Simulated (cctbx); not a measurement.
# What bonding does to the structure factors of ZnGeP₂

ZnGeP₂ in the tetragonal space group I4̄2d, with a = 5.510 Å and c = 10.853 Å. Static structure factors of the conventional cell, from a PBE density from GPAW (a 450 eV cutoff and 4 × 4 × 4 k-points), are set against those of free spherical atoms at the same places. The cell and the atoms were relaxed with PBE first.

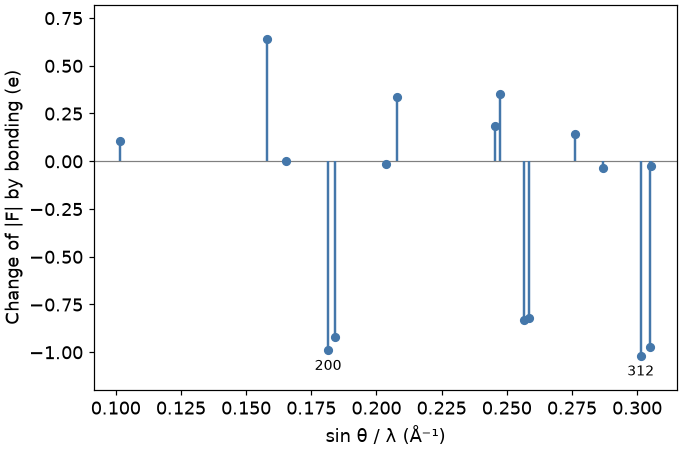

Among the reflections shown the largest change is on 312: |F| goes from 183.59 to 182.57 e, a change of −0.6 %.

| reflection | d (Å) | free atoms (e) | crystal (e) | change (e) |
| --- | --- | --- | --- | --- |
| 101 | 4.913 | 5.57 | 5.68 | 0.107 |
| 112 | 3.165 | 230.85 | 231.49 | 0.642 |
| 103 | 3.024 | 2.97 | 2.97 | 0.000 |
| 200 | 2.755 | 118.36 | 117.37 | −0.990 |
| 004 | 2.713 | 118.02 | 117.10 | −0.918 |
| 202 | 2.457 | 0.04 | 0.02 | −0.015 |
| 211 | 2.403 | 3.43 | 3.77 | 0.336 |
| 213 | 2.037 | 4.96 | 5.14 | 0.184 |

Whether ZnGeP₂ takes this structure at room conditions isn't tested here.

Unless a measurement is named, the values are calculated.

Measured cost of this study's runs, whether or not they are used above (ZnGeP2), on shared hosts:

| program | run | level | atoms | k-mesh | cutoff | hardware | wall time |
| --- | --- | --- | --- | --- | --- | --- | --- |
| GPAW | SCF and density | PBE | 8 | 4×4×4 | 450 eV | 4 MPI ranks of AMD EPYC 7B13 (Zen 3) | 22 s |
| cctbx | structure factors | – | – | – | – | 1 thread of AMD EPYC 7B13 (Zen 3) | 0.42 s |

Each time is that of one step. Some steps read the files of earlier runs, which need not all be listed here.
